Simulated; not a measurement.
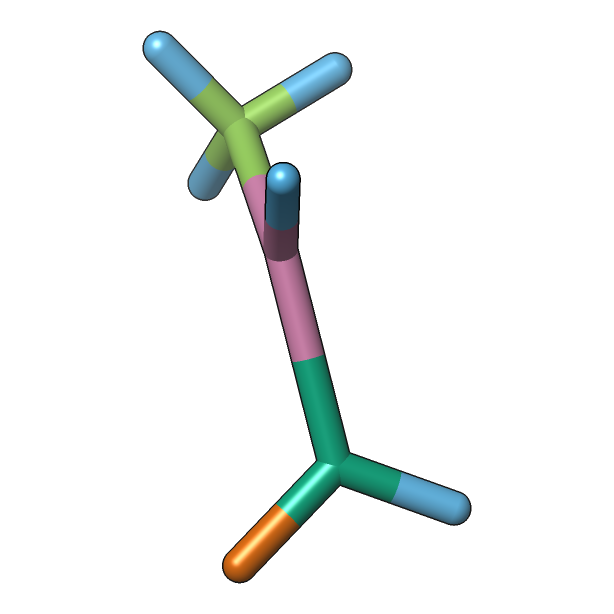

A stick model of a molecule. Colours: carbon green, aluminium pink, boron teal, fluorine orange, hydrogen blue.

Computed geometry: PBE-D4/def2-SVP optimisation. No frequency run is at hand to confirm it as a minimum.

Describe the molecule.

Formula CH₅AlBF. This geometry has C1 symmetry. Coordination: 1 C tetrahedral; 1 Al trigonal planar; 1 B trigonal planar.

Timing: a run of the calculation behind this (9 atoms in its input) took 8 s (wall time) on 2 threads of Intel Xeon 6975P-C. The host was shared, and the program was a development build.
